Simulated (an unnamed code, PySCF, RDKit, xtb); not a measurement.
# Which structure has the formula C4H2Na−?, part 2 of 2

Task: start from the formula C4H2Na− (charge -1), draw up candidate structures, narrow them down in stages, and characterise the one that lies lowest at 298.15 K.

xtb, the unnamed code and PySCF; isolated molecules.

## Step 11: c133 at MP2/def2-TZVPPD

input.yaml

```yaml
crystal:
  periodic: [false, false, false]
  atoms:
    - symbol: C
      position_ang: [0.000000, 0.000000, -3.591003]
    - symbol: C
      position_ang: [0.000000, 0.000000, 3.591003]
    - symbol: C
      position_ang: [0.000000, 0.000000, 2.353235]
    - symbol: C
      position_ang: [0.000000, 0.000000, -2.353235]
    - symbol: Na
      position_ang: [0.000000, 0.000000, 0.000000]
    - symbol: H
      position_ang: [0.000000, 0.000000, -4.665670]
    - symbol: H
      position_ang: [0.000000, 0.000000, 4.665670]
basis:
  gaussian:
    orbitals: def2-TZVPPD.json
total_charge: -1
magnetization:
  spin_polarized: false
  initial_magnetization: 0
correlation:
  method: mp2
  frozen_orbitals: {Na: 1, C: 1, H: 0}
```

The basis set def2-TZVPPD is read from a file made from the Basis Set Exchange's data (not shown).

The run is started by

```console
$ dft run input.yaml --threads 2 --pin off --max-ram 4350MiB --events-out events.jsonl --progress --plain --runs-dir runs
```

The log of the run, shortened:

```text
Warning: RAYON_NUM_THREADS=2 ignored (pool sized by the plan → 2); use --threads N
Functional definition: HF
  name "HF"
[...]
1393 factors; integrals over basis functions are off by at most 1.3e-3 eV
[...]
mean field -8556.36807748 eV, -314.4407271329 hartree, gradient 6.2e-6 eV, S^2 0.000000; 0 other end points of the search recorded, 0 dependent functions left out
5 core orbitals not correlated: weight in the atoms' cores, before any rotation towards them, 1.000 or more for the frozen orbitals, at most 0.000 for the correlated occupied ones
reference -8556.36807748 eV, -314.4407271329 hartree; 14, 14 occupied and 198, 198 virtual orbitals, 1393 factors
second order -21.67785450 eV of doubles, -0.00000000 eV of singles
Total energy: -8578.04593198 eV, -315.2373735921 hartree
```

Run time: 4.5 s. Hardware: 2 threads of Arm Neoverse V1, shared host.

## Step 12: c369a at CCSD(T)/def2-SVPD

input.yaml

```yaml
crystal:
  periodic: [false, false, false]
  atoms:
    - {symbol: C, position_ang: [-0.274439, -0.699475, -0.362394]}
    - {symbol: C, position_ang: [-1.337812, -0.224303, -1.078011]}
    - {symbol: C, position_ang: [-1.269935, 0.940649, -1.936074]}
    - {symbol: C, position_ang: [-0.973818, 1.957902, -2.605812]}
    - {symbol: Na, position_ang: [0.971337, 1.057764, -1.273491]}
    - {symbol: H, position_ang: [-0.540654, -1.597693, 0.227578]}
    - {symbol: H, position_ang: [-2.330655, -0.718571, -1.036987]}
basis:
  gaussian:
    orbitals: def2-SVPD
correlation:
  method: ccsd_t
  frozen_orbitals: {Na: 1, C: 1, H: 0}
total_charge: -1
```

The run is started by

```console
$ dft run input.yaml --threads 2 --pin off --max-ram 4350MiB --events-out events.jsonl --progress --plain --runs-dir runs
```

The log of the run, shortened:

```text
Warning: RAYON_NUM_THREADS=2 ignored (pool sized by the plan → 2); use --threads N
[... 2 set-up lines as earlier in the session ...]
[...]
1128 factors; integrals over basis functions are off by at most 9.7e-4 eV
[...]
mean field -8549.22038238 eV, -314.1780541829 hartree, gradient 3.8e-6 eV, S^2 0.000000; 0 other end points of the search recorded, 0 dependent functions left out; unrestricted orbitals would lower it
5 core orbitals not correlated: weight in the atoms' cores, before any rotation towards them, 1.000 or more for the frozen orbitals, at most 0.000 for the correlated occupied ones
reference -8549.22038238 eV, -314.1780541829 hartree; 14, 14 occupied and 95, 95 virtual orbitals, 1128 factors
second order -15.21866224 eV of doubles, -0.00000000 eV of singles
cycle   1  -15.13515080 eV  change    8.4e-2 eV  update   1.2e-1
[...]
cycle  13  -15.78741480 eV  change   -3.5e-7 eV  update   1.1e-5
perturbative correction -0.86282609 eV, -0.0317082739 hartree
Total energy: -8565.87062327 eV, -314.7899392496 hartree
```

Wall time 14 s (2 threads of Arm Neoverse V1, shared host); peak memory 0.62 GiB.

For c369a, c819 the log finds that unrestricted Hartree-Fock orbitals lie lower, a sign to watch the closed-shell reference there.

## Step 13: Putting it together

Energies in kcal/mol from c133; G adds the thermal terms to the CCSD(T)/def2-SVPD + MP2/def2-TZVPPD - MP2/def2-SVPD energy. The columns left of the relaxed level are at the tight-binding geometries.

```csv
label,SMILES,spin,GFN2-xTB,HF/STO-3G,r2SCAN-D4/def2-SVPD,PBE0-D3(BJ)/def2-SVPD,HF/def2-SVPD,MP2/def2-SVPD,CCSD(T)/def2-SVPD + MP2/def2-TZVPPD - MP2/def2-SVPD,G,share at equilibrium,T1
c133,[CH][C][Na][C][CH] ‡,singlet,0.0,0.0,0.0,0.0,0.0,0.0,0.0,0.0,100.0 %,0.014
c819,[CH][C][C][C][NaH] ‡,singlet,-36.0,47.6,12.7,6.4,15.4,11.8,16.1,17.4,< 0.1 %,0.013
c369a,[C]1[C]2[CH][CH][Na]12 ‡,singlet,6.3,34.3,2.5,2.4,19.0,11.7,13.5,19.7,< 0.1 %,0.018
```

‡ marks the bonded skeleton alone, with all bonds drawn single: no Lewis structure was assigned that passes a check against the bond lengths.

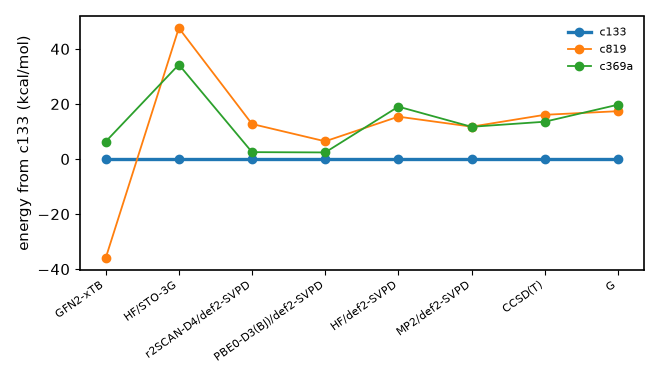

The finalists at each level, measured from c133.

Lowest found: c133, `[CH][C][Na][C][CH]` ‡, a singlet of point group D∞h. Bond lengths: C2–C3 1.238 Å, C1–C4 1.238 Å, C3–Na5 2.353 Å, C4–Na5 2.353 Å, C1–H6 1.075 Å, C2–H7 1.075 Å. Angles: C2–C3–Na5 180.0°, C1–C4–Na5 180.0°, C3–Na5–C4 180.0°, C3–C2–H7 180.0°, C4–C1–H6 180.0°.

```xyz
7

C     0.0000    0.0000   -3.5910
C     0.0000    0.0000    3.5910
C     0.0000    0.0000    2.3532
C     0.0000    0.0000   -2.3532
Na    0.0000    0.0000    0.0000
H     0.0000    0.0000   -4.6657
H     0.0000    0.0000    4.6657
```

‡ marks the bonded skeleton alone, with all bonds drawn single: no Lewis structure was assigned that passes a check against the bond lengths.

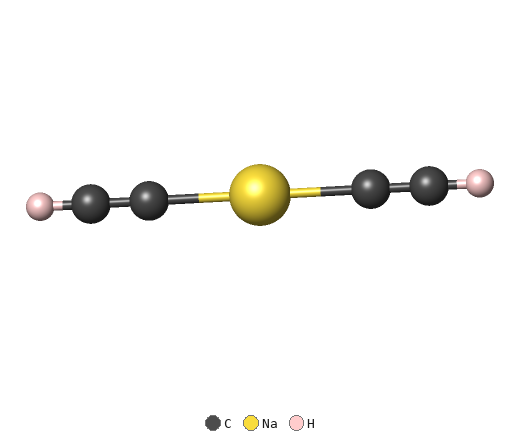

The lowest structure found, seen from a chosen angle (carbon dark grey, sodium yellow, hydrogen pink).

## Step 14: Density, orbitals and dipole (PBE0/def2-TZVPD)

input.yaml

```yaml
crystal:
  periodic: [false, false, false]
  atoms:
    - {symbol: C, position_ang: [0.000000, 0.000000, -3.591003]}
    - {symbol: C, position_ang: [0.000000, 0.000000, 3.591003]}
    - {symbol: C, position_ang: [0.000000, 0.000000, 2.353235]}
    - {symbol: C, position_ang: [0.000000, 0.000000, -2.353235]}
    - {symbol: Na, position_ang: [0.000000, 0.000000, 0.000000]}
    - {symbol: H, position_ang: [0.000000, 0.000000, -4.665670]}
    - {symbol: H, position_ang: [0.000000, 0.000000, 4.665670]}
basis:
  gaussian:
    orbitals: def2-TZVPD
total_charge: -1
hamiltonian:
  xc: pbe0
output: {forces: true, orbitals: {seedname: orbitals}}
```

The run is started by

```console
$ dft run input.yaml --threads 2 --pin off --max-ram 4350MiB --events-out events.jsonl --progress --plain --runs-dir runs
```

The log of the run, shortened:

```text
Warning: RAYON_NUM_THREADS=2 ignored (pool sized by the plan → 2); use --threads N
[... 2 set-up lines as earlier in the session ...]
[...]
1128 factors; their error is unknown
[...]
mean field -8587.27140860 eV, -315.5764036045 hartree, gradient 2.9e-6 eV, S^2 0.000000; 0 other end points of the search recorded, 0 dependent functions left out
[...]
reference -8587.27146922 eV, -315.5764058321 hartree; 19, 19 occupied and 182, 182 virtual orbitals, 1128 factors
[...]
Atom 2 at     0.000000     0.000000     2.353235 Å, force     0.000000    -0.000000     0.828746 eV/Å
Atom 3 at     0.000000     0.000000    -2.353235 Å, force    -0.000000    -0.000000    -0.828746 eV/Å
Atom 4 at     0.000000     0.000000     0.000000 Å, force    -0.000000     0.000000    -0.000000 eV/Å
Atom 5 at     0.000000     0.000000    -4.665670 Å, force     0.000000     0.000000     0.235418 eV/Å
Atom 6 at     0.000000     0.000000     4.665670 Å, force    -0.000000     0.000000    -0.235418 eV/Å
Dipole moment:     0.000000    -0.000000    -0.000000 e Å
```

Run time: 5.4 s. Hardware: 2 threads of Arm Neoverse V1, shared host.

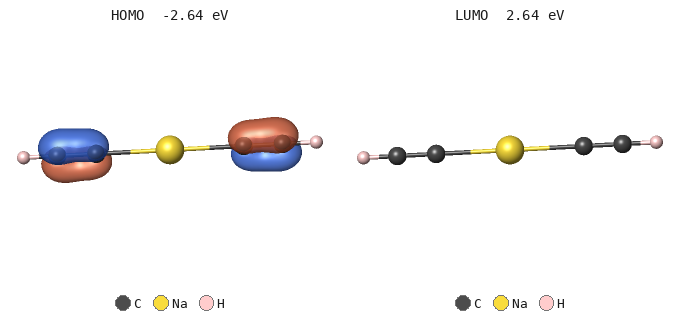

Frontier orbitals of this run, surfaces at ±0.2 Å^-3/2.

## Step 15: Frequencies after a tight-binding relaxation (GFN2-xTB)

start.xyz

```xyz
7
c133
C      0.000000     0.000000    -3.591003
C      0.000000     0.000000     3.591003
C      0.000000     0.000000     2.353235
C      0.000000     0.000000    -2.353235
Na     0.000000     0.000000     0.000000
H      0.000000     0.000000    -4.665670
H      0.000000     0.000000     4.665670
```

The run is started by

```console
$ xtb start.xyz --gfn 2 --ohess tight --chrg -1
```

The log of the run, shortened:

```text
[...]
         ::                     SUMMARY                     ::
         :::::::::::::::::::::::::::::::::::::::::::::::::::::
         :: total energy              -9.779881057319 Eh    ::
         :: gradient norm              0.000091026015 Eh/a0 ::
         :: HOMO-LUMO gap              4.474056276453 eV    ::
         ::.................................................::
         :: SCC energy               -10.030850743988 Eh    ::
         :: -> isotropic ES            0.151260208765 Eh    ::
         :: -> anisotropic ES          0.022256694394 Eh    ::
         :: -> anisotropic XC          0.016486209674 Eh    ::
         :: -> dispersion             -0.002763555966 Eh    ::
         :: repulsion energy           0.250969686669 Eh    ::
         :: add. restraining           0.000000000000 Eh    ::
         :: total charge              -1.000000000000 e     ::
         :::::::::::::::::::::::::::::::::::::::::::::::::::::
[...]
          | TOTAL ENERGY               -9.779881057319 Eh   |
          | TOTAL ENTHALPY             -9.739024896812 Eh   |
          | TOTAL FREE ENERGY          -9.779568520758 Eh   |
          | GRADIENT NORM               0.000090986704 Eh/α |
[...]
```

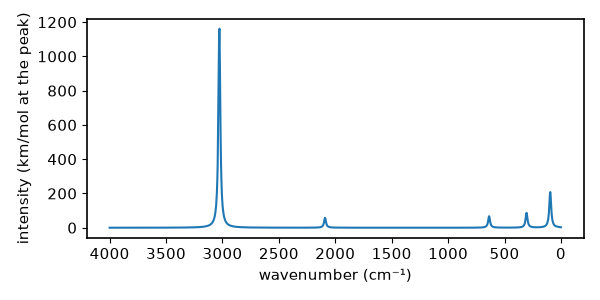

Harmonic infrared spectrum, unscaled, lines broadened by 10 cm⁻¹.

## Step 16: Electronic excitations (TD-PBE0/def2-SVPD)

An in-house driver calls PySCF's response routines at TD-PBE0/def2-SVPD; it has no typed input.

The log of the run:

```text
coarse grid: 7208 points
cycle   1  E = -315.1754483492  dE =  9.644e-02  |g| = 6.315e-01  |ddm| = 4.764e+00
cycle   2  E = -315.0127948196  dE =  1.627e-01  |g| = 9.502e-01  |ddm| = 2.362e+00
cycle   3  E = -315.2937554282  dE = -2.810e-01  |g| = 2.523e-01  |ddm| = 1.363e+00
cycle   4  E = -315.3109732019  dE = -1.722e-02  |g| = 3.055e-02  |ddm| = 3.400e-01
cycle   5  E = -315.3112258433  dE = -2.526e-04  |g| = 2.817e-03  |ddm| = 5.161e-02
cycle   6  E = -315.3112284395  dE = -2.596e-06  |g| = 1.531e-04  |ddm| = 8.356e-03
final grid: 66896 points
cycle   7  E = -315.3494074164  dE = -1.158e-05  |g| = 4.132e-03  |ddm| = 4.835e-02
cycle   8  E = -315.3494055458  dE =  1.871e-06  |g| = 4.895e-03  |ddm| = 1.379e-02
cycle   9  E = -315.3494125890  dE = -7.043e-06  |g| = 1.483e-03  |ddm| = 6.721e-03
cycle  10  E = -315.3494131729  dE = -5.839e-07  |g| = 5.166e-05  |ddm| = 1.648e-03
cycle  11  E = -315.3494131737  dE = -8.265e-10  |g| = 1.082e-05  |ddm| = 3.089e-04
converged SCF energy = -315.3494131737

Static polarisability (au): isotropic 71.258, principal 56.273 56.273 101.229

Singlet excitations
state   eV       nm        f      main configurations
  1   5.1200    242.2   0.00000   H-1->L+2 0.83, H-3->L+3 0.13
  2   5.1200    242.2   0.00000   H->L+2 0.83, H-2->L+3 0.13
  3   5.1421    241.1   0.09739   H-3->L+2 0.86, H-1->L+3 0.12
  4   5.1421    241.1   0.09739   H-2->L+2 0.86, H->L+3 0.12
  5   5.1708    239.8   0.00000   H->L+1 0.42, H-1->L 0.42
  6   5.1715    239.7   0.00000   H-2->L+1 0.28, H-3->L 0.28, H-2->L 0.21
  7   5.1715    239.7   0.00000   H-3->L+1 0.28, H-2->L 0.28, H-2->L+1 0.21
  8   5.1773    239.5   0.00000   H-1->L+1 0.38, H->L 0.38, H-1->L 0.10

Triplet excitations (Tamm-Dancoff, eV): 4.7680 4.7748 5.0260
```

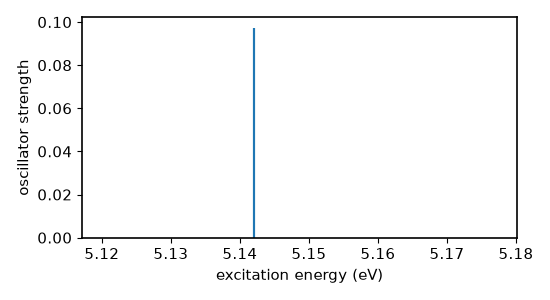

Vertical excitations as sticks.

The roots found:

```csv
excited state,energy (eV),strength
1,5.120,0.0000
2,5.120,0.0000
3,5.142,0.0974
4,5.142,0.0974
5,5.171,0.0000
6,5.171,0.0000
7,5.171,0.0000
8,5.177,0.0000
```

## Step 17: NMR shieldings (GIAO PBE0/pcSseg-1)

An in-house driver calls PySCF's response routines at GIAO PBE0/pcSseg-1; it has no typed input.

The log of the run:

```text
coarse grid: 7208 points
cycle   1  E = -315.3244460331  dE =  1.252e-01  |g| = 6.560e-01  |ddm| = 2.423e+00
cycle   2  E = -315.1985174260  dE =  1.259e-01  |g| = 9.223e-01  |ddm| = 1.569e+00
cycle   3  E = -315.4428398187  dE = -2.443e-01  |g| = 2.799e-01  |ddm| = 1.058e+00
cycle   4  E = -315.4636223678  dE = -2.078e-02  |g| = 1.986e-02  |ddm| = 2.312e-01
cycle   5  E = -315.4637251246  dE = -1.028e-04  |g| = 3.371e-03  |ddm| = 2.792e-02
cycle   6  E = -315.4637270386  dE = -1.914e-06  |g| = 8.824e-04  |ddm| = 3.250e-03
final grid: 66896 points
cycle   7  E = -315.4976185192  dE = -1.420e-05  |g| = 5.416e-03  |ddm| = 1.588e-02
cycle   8  E = -315.4976184133  dE =  1.059e-07  |g| = 5.342e-03  |ddm| = 9.686e-03
cycle   9  E = -315.4976252034  dE = -6.790e-06  |g| = 1.080e-03  |ddm| = 4.945e-03
cycle  10  E = -315.4976254909  dE = -2.875e-07  |g| = 2.482e-04  |ddm| = 9.869e-04
cycle  11  E = -315.4976255063  dE = -1.544e-08  |g| = 3.760e-05  |ddm| = 2.136e-04
cycle  12  E = -315.4976255066  dE = -2.743e-10  |g| = 5.255e-06  |ddm| = 2.998e-05
converged SCF energy = -315.4976255066

GIAO shielding tensors (ppm)
atom      isotropic    diamagn.    paramagn.     s11        s22        s33       span
  0 C       96.343     262.967    -166.623      3.286      3.286    282.458    279.172
  1 C       96.343     262.967    -166.624      3.286      3.286    282.458    279.172
  2 C       51.785     263.422    -211.637    -62.784    -62.784    280.922    343.706
  3 C       51.785     263.422    -211.637    -62.784    -62.784    280.922    343.706
  4 Na     522.310     629.040    -106.730    466.468    466.468    633.994    167.526
  5 H       30.787      33.233      -2.446     24.827     24.827     42.707     17.880
  6 H       30.787      33.233      -2.446     24.827     24.827     42.707     17.880
```

Isotropic shieldings (absolute, not shifts):

```csv
atoms,shielding (ppm)
C1,96.3
C2,96.3
C3,51.8
C4,51.8
Na5,522.3
H6,30.79
H7,30.79
```

## Step 18: One electron fewer at the same geometry (PBE0/def2-TZVPD)

input.yaml, as its differences from that of step 14:

```diff
@@ -11,7 +11,4 @@
 basis:
-  gaussian:
-    orbitals: def2-TZVPD
-total_charge: -1
-hamiltonian:
-  xc: pbe0
-output: {forces: true, orbitals: {seedname: orbitals}}
+  gaussian: {orbitals: def2-TZVPD}
+magnetization: {spin_polarized: true, initial_magnetization: 1}
+hamiltonian: {xc: {name: PBE0}}
```

The run is started by

```console
$ dft run input.yaml --threads 2 --pin off --max-ram 4350MiB --events-out events.jsonl --progress --plain --runs-dir runs
```

The log of the run, shortened:

```text
Warning: RAYON_NUM_THREADS=2 ignored (pool sized by the plan → 2); use --threads N
[... 2 set-up lines as earlier in the session ...]
[...]
1128 factors; their error is unknown
[...]
mean field -8582.95386718 eV, -315.4177368839 hartree, gradient 8.2e-7 eV, S^2 0.755049; 10 other end points of the search recorded, 0 dependent functions left out
reference -8582.95391737 eV, -315.4177387284 hartree; 19, 18 occupied and 182, 183 virtual orbitals, 1128 factors
Total energy: -8582.95391737 eV, -315.4177387284 hartree
```

Wall time 63 s (2 threads of Arm Neoverse V1, shared host); peak memory 0.76 GiB.

Difference from the parent: 4.32 eV.

## Step 19: The triplet at the same geometry (PBE0/def2-TZVPD)

input.yaml, as its differences from that of step 18:

```diff
@@ -1 +1,3 @@
+basis:
+  gaussian: {orbitals: def2-TZVPD}
 crystal:
@@ -10,5 +12,4 @@
     - {symbol: H, position_ang: [0.000000, 0.000000, 4.665670]}
-basis:
-  gaussian: {orbitals: def2-TZVPD}
-magnetization: {spin_polarized: true, initial_magnetization: 1}
+total_charge: -1
+magnetization: {spin_polarized: true, initial_magnetization: 2}
 hamiltonian: {xc: {name: PBE0}}
```

The run is started by

```console
$ dft run input.yaml --threads 2 --pin off --max-ram 4350MiB --events-out events.jsonl --progress --plain --runs-dir runs
```

The log of the run, shortened:

```text
Warning: RAYON_NUM_THREADS=2 ignored (pool sized by the plan → 2); use --threads N
[... 2 set-up lines as earlier in the session ...]
[...]
1128 factors; their error is unknown
[...]
mean field -8582.55200684 eV, -315.4029687888 hartree, gradient 1.1e-6 eV, S^2 2.004712; 10 other end points of the search recorded, 0 dependent functions left out
reference -8582.55206136 eV, -315.4029707921 hartree; 20, 18 occupied and 181, 183 virtual orbitals, 1128 factors
Total energy: -8582.55206136 eV, -315.4029707921 hartree
```

Run time: 3.5 min. Hardware: 2 threads of Arm Neoverse V1, shared host; peak memory 0.83 GiB.

It lies 4.72 eV above the singlet.

## Step 20: Stability of the closed-shell solution (PBE0/def2-SVP)

calc.py

```python
from pyscf import gto, dft

mol = gto.M(
    atom=[
    ('C', (0.000000, 0.000000, -3.591003)),
    ('C', (0.000000, 0.000000, 3.591003)),
    ('C', (0.000000, 0.000000, 2.353235)),
    ('C', (0.000000, 0.000000, -2.353235)),
    ('Na', (0.000000, 0.000000, 0.000000)),
    ('H', (0.000000, 0.000000, -4.665670)),
    ('H', (0.000000, 0.000000, 4.665670)),
],
    charge=-1,
    basis='def2-svp',
    verbose=3,
    max_memory=3100,
)

mf = dft.RKS(mol, xc='pbe0')
mf = mf.density_fit(auxbasis='def2-universal-jkfit')
mf.grids.level = 3
mf.max_cycle = 100
mf.kernel()
if not mf.converged:
    mf = mf.newton().run(mf.mo_coeff, mf.mo_occ)

e_final = mf.e_tot
print(f'total energy: {e_final:.8f} hartree')
mo_i, mo_e, stable_i, stable_e = mf.stability(internal=True, external=True, return_status=True)
print('stable: internal', stable_i, 'external', stable_e)
```

The run is started by

```console
$ OMP_NUM_THREADS=2 python calc.py
```

The log of the run:

```text
converged SCF energy = -315.337645326923
total energy: -315.33764533 hartree
<class 'pyscf.df.df_jk.DFRKS'> wavefunction is stable in the internal stability analysis
<class 'pyscf.df.df_jk.DFRKS'> wavefunction is stable in the real -> complex stability analysis
<class 'pyscf.df.df_jk.DFRKS'> wavefunction is stable in the RHF/RKS -> UHF/UKS stability analysis
stable: internal True external True
```

## Step 21: What came out

The summary covers parts 1 to 2.

```
                                                               quantity                                                                               value
                                                 lowest structure found                                                  [CH][C][Na][C][CH] ‡, singlet, D∞h
                                                          next finalist                            [CH][C][C][C][NaH] ‡, singlet, 17.4 kcal/mol higher in G
                              share at equilibrium, among the finalists                                                                             100.0 %
                                                                 funnel  50 starts, 28 minima at GFN2-xTB, 7 screening runs, 3 rescued, 3 relaxed, 3 ranked
       harmonic wavenumbers, lowest and highest (PBE0-D3(BJ)/def2-SVPD)                                                                    33 and 3429 cm⁻¹
                                    rotational constants, same geometry                                                                        0.03464 cm⁻¹
                                          HOMO energy (PBE0/def2-TZVPD)                                                                            -2.64 eV
                                          LUMO energy (PBE0/def2-TZVPD)                                                                             2.64 eV
HOMO–LUMO gap (to an unbound level, set by the basis) (PBE0/def2-TZVPD)                                                                             5.28 eV
                                  lowest excitation (TD-PBE0/def2-SVPD)                                                                 5.12 eV (f = 0.000)
                    lowest triplet excitation, same level, Tamm-Dancoff                                                                             4.77 eV
                                             vertical detachment energy                                                                             4.32 eV
                                          vertical triplet less singlet                                                                            +4.72 eV
```

What this shows: `[CH][C][Na][C][CH]` ‡ comes out lowest. Among the finalists first place is clear (17.4 kcal/mol); structures outside the list aren't covered. HF/STO-3G, r2SCAN-D4/def2-SVPD, PBE0-D3(BJ)/def2-SVPD, HF/def2-SVPD and MP2/def2-SVPD already put its bonding pattern lowest among the structures in one piece; GFN2-xTB favours the singlet [CH][C][C][C][NaH] ‡. In an anion, excitations above the detachment energy lie in the continuum and hang on the basis, so they needn't be bound states. Lowest found is not proven lowest: the search is finite, and each finalist counts with one conformer. Patterns outside the rules of the enumeration were met only by chance.

‡ marks the bonded skeleton alone, with all bonds drawn single: no Lewis structure was assigned that passes a check against the bond lengths.
